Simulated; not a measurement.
**Run report: Si$_{2}$H$_{4}$Cl, geometry relaxation**

Si$_{2}$H$_{4}$Cl, multiplicity 2, computed with B3LYP/def2-SVP, UKS.

Figures and captions count atoms from 1; the log counts them from 0 in places.

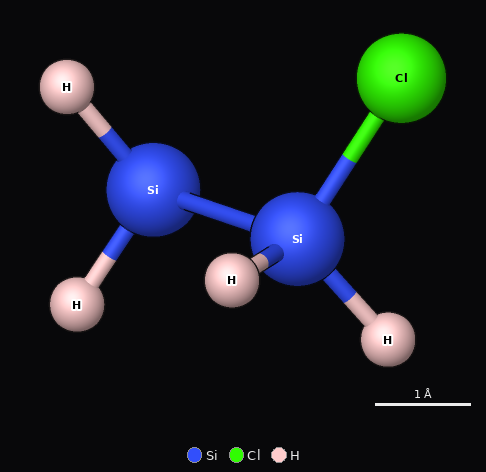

**Figure 1.** The input geometry (ball-and-stick view, seen at a tilt). Bond lengths as drawn: Cl–Si 2.06 Å, H–Si 1.48 to 1.49 Å and Si–Si 2.34 Å.

Input
```yaml
crystal:
  periodic: [false, false, false]
  atoms:
    - {symbol: Si, position_ang: [-0.706500, 0.881800, -0.390300]}
    - {symbol: Si, position_ang: [0.573400, -0.938800, 0.325900]}
    - {symbol: Cl, position_ang: [2.431600, -0.252900, 0.908000]}
    - {symbol: H, position_ang: [-2.053000, 0.410100, -0.813000]}
    - {symbol: H, position_ang: [-0.854500, 1.855700, 0.722100]}
    - {symbol: H, position_ang: [-0.041800, -1.622800, 1.491400]}
    - {symbol: H, position_ang: [0.777200, -1.930900, -0.759900]}
basis:
  gaussian: {orbitals: def2-SVP}
magnetization: {spin_polarized: true, initial_magnetization: 1}
hamiltonian: {xc: {name: B3LYP}}
relax: {}
```

Run on 1 thread of Arm Neoverse V2, 24 GiB of memory available, shared host.

Launched with:
```bash
dft run input.yaml --threads 1 --pin off --max-ram 3480MiB --events-out events.jsonl --progress --plain --runs-dir runs
```

The program's output
```
The last accepted step is kept in runs//last_step.txt (removed where the run ends without a failure and the disk answers)
Functional definition: B3LYP
  name "B3LYP"
  parameter a0 = 0.2
  parameter ax = 0.72
  parameter ac = 0.81
  exchange = (1 - a0 - ax)*slater_x + ax*b88_x + a0*exact_x
  correlation = (1 - ac)*vwn_rpa_c + ac*lyp_c
741 factors; integrals over basis functions are off by at most 2.5e-4 eV
mean field evaluation 1: about -28334.8014 eV, gradient 8.4e0 eV
mean field evaluation 2: about -28335.2078 eV, gradient 4.6e0 eV
mean field evaluation 4: about -28335.3325 eV, gradient 3.4e-1 eV
mean field evaluation 8: about -28335.3322 eV, gradient 6.7e-3 eV
mean field -28335.33223138 eV, -1041.3042531252 hartree, gradient 5.0e-5 eV, S^2 0.752227; 0 other end points of the search recorded, 0 dependent functions left out
the calculation of the forces begins
reference -28335.33247875 eV, -1041.3042622159 hartree; 25, 24 occupied and 49, 50 virtual orbitals, 741 factors
relax step   1: F+E_penalty+E_count = -28335.33223138 eV  Δ(F+E_penalty+E_count) = +0.000e0 eV  max|allowed force component| = 4.514e-1 eV/Å  Δτ_max = 0.0000 Å  (24 SCF iters, accepted)
these checks for a lower state are left out or cut short: starts, cluster_reference, orbital_swaps, neighbouring_geometries, increment
741 factors; integrals over basis functions are off by at most 2.7e-4 eV
mean field evaluation 16: about -28335.3478 eV, gradient 2.3e-2 eV
mean field -28335.34726407 eV, -1041.3048055664 hartree, gradient 2.9e-5 eV, S^2 0.752486; 0 other end points of the search recorded, 0 dependent functions left out
the calculation of the forces begins
reference -28335.34751243 eV, -1041.3048146934 hartree; 25, 24 occupied and 49, 50 virtual orbitals, 741 factors
relax step   2: F+E_penalty+E_count = -28335.34726407 eV  Δ(F+E_penalty+E_count) = -1.503e-2 eV  max|allowed force component| = 1.685e-1 eV/Å  Δτ_max = 0.0634 Å  (24 SCF iters, accepted)
these checks for a lower state are left out or cut short: starts, cluster_reference, orbital_swaps, neighbouring_geometries, increment
741 factors; integrals over basis functions are off by at most 2.6e-4 eV
mean field -28335.35440668 eV, -1041.3050680526 hartree, gradient 2.2e-5 eV, S^2 0.752401; 0 other end points of the search recorded, 0 dependent functions left out
the calculation of the forces begins
reference -28335.35465474 eV, -1041.3050771686 hartree; 25, 24 occupied and 49, 50 virtual orbitals, 741 factors
relax step   3: F+E_penalty+E_count = -28335.35440668 eV  Δ(F+E_penalty+E_count) = -7.143e-3 eV  max|allowed force component| = 6.168e-2 eV/Å  Δτ_max = 0.0277 Å  (24 SCF iters, accepted)
these checks for a lower state are left out or cut short: starts, cluster_reference, orbital_swaps, neighbouring_geometries, increment
741 factors; integrals over basis functions are off by at most 2.6e-4 eV
mean field -28335.35564167 eV, -1041.3051134377 hartree, gradient 2.0e-5 eV, S^2 0.752397; 0 other end points of the search recorded, 0 dependent functions left out
the calculation of the forces begins
reference -28335.35588964 eV, -1041.3051225503 hartree; 25, 24 occupied and 49, 50 virtual orbitals, 741 factors
relax step   4: F+E_penalty+E_count = -28335.35564167 eV  Δ(F+E_penalty+E_count) = -1.235e-3 eV  max|allowed force component| = 2.782e-2 eV/Å  Δτ_max = 0.0211 Å  (24 SCF iters, accepted)
these checks for a lower state are left out or cut short: starts, cluster_reference, orbital_swaps, neighbouring_geometries, increment
741 factors; integrals over basis functions are off by at most 2.6e-4 eV
mean field evaluation 32: about -28335.3562 eV, gradient 8.5e-3 eV
mean field -28335.35619250 eV, -1041.3051336799 hartree, gradient 2.1e-5 eV, S^2 0.752421; 0 other end points of the search recorded, 0 dependent functions left out
the calculation of the forces begins
reference -28335.35644036 eV, -1041.3051427887 hartree; 25, 24 occupied and 49, 50 virtual orbitals, 741 factors
relax step   5: F+E_penalty+E_count = -28335.35619250 eV  Δ(F+E_penalty+E_count) = -5.508e-4 eV  max|allowed force component| = 1.634e-2 eV/Å  Δτ_max = 0.0214 Å  (24 SCF iters, accepted)
these checks for a lower state are left out or cut short: starts, cluster_reference, orbital_swaps, neighbouring_geometries, increment
741 factors; integrals over basis functions are off by at most 2.6e-4 eV
mean field -28335.35626214 eV, -1041.3051362395 hartree, gradient 1.6e-5 eV, S^2 0.752433; 0 other end points of the search recorded, 0 dependent functions left out
the calculation of the forces begins
reference -28335.35650991 eV, -1041.3051453447 hartree; 25, 24 occupied and 49, 50 virtual orbitals, 741 factors
relax step   6: F+E_penalty+E_count = -28335.35626214 eV  Δ(F+E_penalty+E_count) = -6.965e-5 eV  max|allowed force component| = 6.988e-3 eV/Å  Δτ_max = 0.0054 Å  (23 SCF iters, accepted)
```

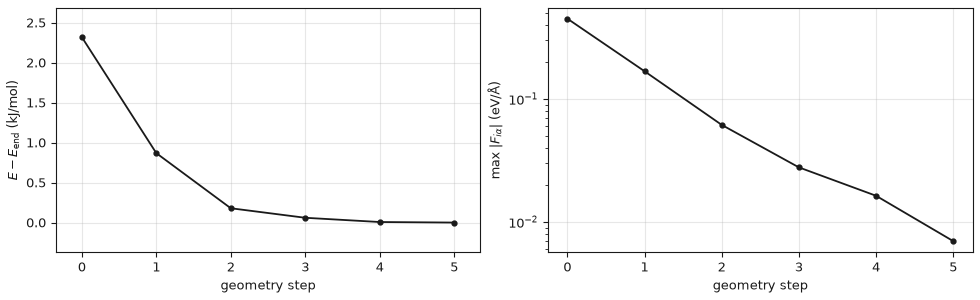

**Figure 2.** Progress of the relaxation, step by step (the first geometry is step 0 here and step 1 in the log).

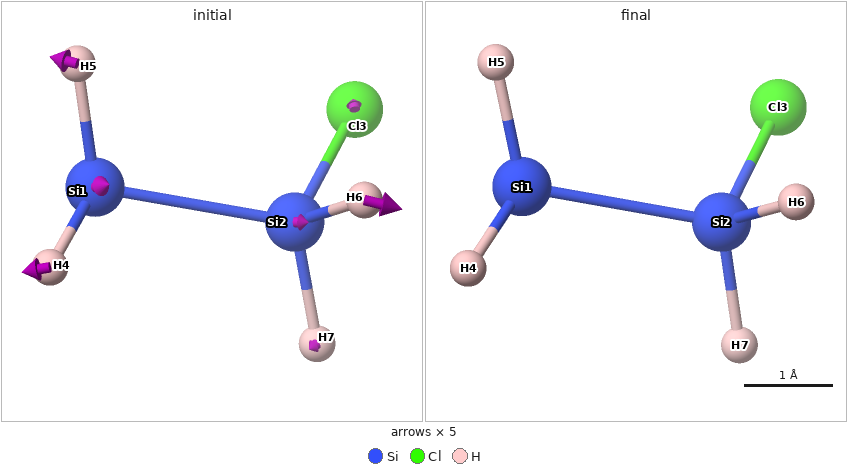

**Figure 3.** Before (left) and after (right) the relaxation, at one scale (ball-and-stick view, seen at a tilt). The pink arrows give the displacements, magnified 5 times. The largest move after the best rigid fit is that of H6, 0.091 Å. Largest moves by element: H 0.091 Å, Si 0.054 Å, Cl 0.030 Å. Distances before and after: Si2–Cl3 2.065 → 2.091 Å, Si2–H6 1.485 → 1.493 Å, Si1–H4 1.488 → 1.496 Å, Si1–H5 1.486 → 1.494 Å. Among the angles that change: Si2–Si1–H4 109.6° → 113.3°. The energy falls by 2.32 kJ/mol in 5 geometry steps. Largest force component: 0.45 eV/Å at the start, 0.007 eV/Å at the end. (Atoms are counted from 1 in the order of the input.)

```
741 factors; integrals over basis functions are off by at most 2.6e-4 eV
mean field -28335.35626214 eV, -1041.3051362395 hartree, gradient 1.6e-5 eV, S^2 0.752433; 1 other end points of the search recorded, 0 dependent functions left out
the calculation of the forces begins
reference -28335.35650991 eV, -1041.3051453447 hartree; 25, 24 occupied and 49, 50 virtual orbitals, 741 factors
Total energy: -28335.35650991 eV, -1041.3051453447 hartree
Atom 0 at    -0.725750     0.852910    -0.348870 Å, force    -0.006988    -0.001156     0.003178 eV/Å
Atom 1 at     0.576620    -0.965725     0.348216 Å, force    -0.001462     0.005506    -0.002825 eV/Å
Atom 2 at     2.449675    -0.229744     0.915346 Å, force    -0.003592    -0.005980     0.000608 eV/Å
Atom 3 at    -2.073020     0.453175    -0.862126 Å, force     0.003486     0.003027     0.000095 eV/Å
Atom 4 at    -0.860650     1.918010     0.689769 Å, force     0.000397    -0.002463    -0.002473 eV/Å
Atom 5 at     0.002985    -1.697770     1.516104 Å, force     0.005485     0.002473    -0.002118 eV/Å
Atom 6 at     0.756539    -1.928656    -0.774240 Å, force     0.002673    -0.001407     0.003535 eV/Å
Dipole moment:    -0.262762    -0.062853    -0.084403 e Å
```

Trajectory as extended XYZ (Å, eV, eV/Å), 6 frames, from step=1 to step=6
```
7
Properties=species:S:1:pos:R:3:forces:R:3 step=1 energy=-28335.33223
Si   -0.7065    0.8818   -0.3903    0.0378  -0.1688   0.0794
Si    0.5734   -0.9388    0.3259   -0.1538  -0.0981  -0.2035
Cl    2.4316   -0.2529    0.9080    0.4514   0.1827   0.1646
H    -2.0530    0.4101   -0.8130   -0.1736   0.0299  -0.1310
H    -0.8545    1.8557    0.7221   -0.0154   0.2050   0.0627
H    -0.0418   -1.6228    1.4914   -0.0927  -0.0785   0.1064
H     0.7772   -1.9309   -0.7599   -0.0536  -0.0722  -0.0786
7
Properties=species:S:1:pos:R:3:forces:R:3 step=2 energy=-28335.34726
Si   -0.7340    0.8507   -0.3537    0.0383   0.0945  -0.0281
Si    0.6070   -0.9540    0.3284   -0.1685   0.0232   0.0483
Cl    2.4845   -0.2568    0.9308   -0.0858  -0.0135  -0.0536
H    -2.0919    0.4490   -0.8444    0.0648  -0.0480   0.0141
H    -0.8771    1.9012    0.7022    0.0257  -0.0341  -0.0176
H    -0.0315   -1.6392    1.4892    0.0752  -0.0594   0.0538
H     0.7694   -1.9487   -0.7682    0.0502   0.0374  -0.0168
7
Properties=species:S:1:pos:R:3:forces:R:3 step=3 energy=-28335.35441
Si   -0.7260    0.8619   -0.3602    0.0059  -0.0163   0.0210
Si    0.5874   -0.9556    0.3334   -0.0617  -0.0023   0.0311
Cl    2.4626   -0.2485    0.9230    0.0045   0.0149  -0.0119
H    -2.0782    0.4384   -0.8446    0.0203   0.0093  -0.0066
H    -0.8676    1.9050    0.7017    0.0067  -0.0031  -0.0223
H    -0.0188   -1.6603    1.5019    0.0208  -0.0188   0.0004
H     0.7670   -1.9386   -0.7711    0.0034   0.0163  -0.0117
7
Properties=species:S:1:pos:R:3:forces:R:3 step=4 energy=-28335.35564
Si   -0.7241    0.8603   -0.3573   -0.0095  -0.0257   0.0278
Si    0.5805   -0.9596    0.3405   -0.0155  -0.0007   0.0160
Cl    2.4560   -0.2401    0.9187   -0.0021   0.0035  -0.0027
H    -2.0741    0.4411   -0.8505    0.0119   0.0174  -0.0067
H    -0.8638    1.9109    0.6968    0.0024  -0.0012  -0.0198
H    -0.0105   -1.6783    1.5093    0.0155   0.0007  -0.0141
H     0.7623   -1.9322   -0.7733   -0.0027   0.0060  -0.0005
7
Properties=species:S:1:pos:R:3:forces:R:3 step=5 energy=-28335.35619
Si   -0.7254    0.8557   -0.3517   -0.0163  -0.0080   0.0155
Si    0.5765   -0.9638    0.3465    0.0140  -0.0056   0.0113
Cl    2.4517   -0.2345    0.9168   -0.0102  -0.0004  -0.0029
H    -2.0739    0.4500   -0.8589    0.0110   0.0084  -0.0015
H    -0.8627    1.9181    0.6903    0.0035  -0.0061  -0.0105
H     0.0016   -1.6948    1.5154    0.0030   0.0095  -0.0149
H     0.7586   -1.9285   -0.7743   -0.0050   0.0022   0.0030
7
Properties=species:S:1:pos:R:3:forces:R:3 step=6 energy=-28335.35626
Si   -0.7258    0.8529   -0.3489   -0.0070  -0.0012   0.0032
Si    0.5766   -0.9657    0.3482   -0.0015   0.0055  -0.0028
Cl    2.4497   -0.2297    0.9153   -0.0036  -0.0060   0.0006
H    -2.0730    0.4532   -0.8621    0.0035   0.0030   0.0001
H    -0.8607    1.9180    0.6898    0.0004  -0.0025  -0.0025
H     0.0030   -1.6978    1.5161    0.0055   0.0025  -0.0021
H     0.7565   -1.9287   -0.7742    0.0027  -0.0014   0.0035
```

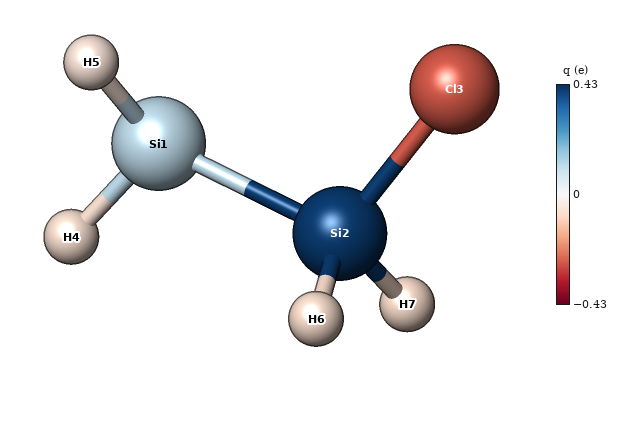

**Figure 4.** Mulliken charges, as the colour of each atom (ball-and-stick view, seen at a tilt; atoms are numbered from 1 in the order of the input). By element: Si +0.11 to +0.41, Cl −0.26 and H −0.07 to −0.05 e.

Results in brief

```csv
quantity,value
outcome,converged
total energy,−1041.305145 hartree
basis functions,74
largest force,0.008 eV/Å
⟨S²⟩,0.752
SCF solution under orbital rotations,stable
dipole moment,1.36 D
wall time,21 s
peak memory,0.19 GiB
```
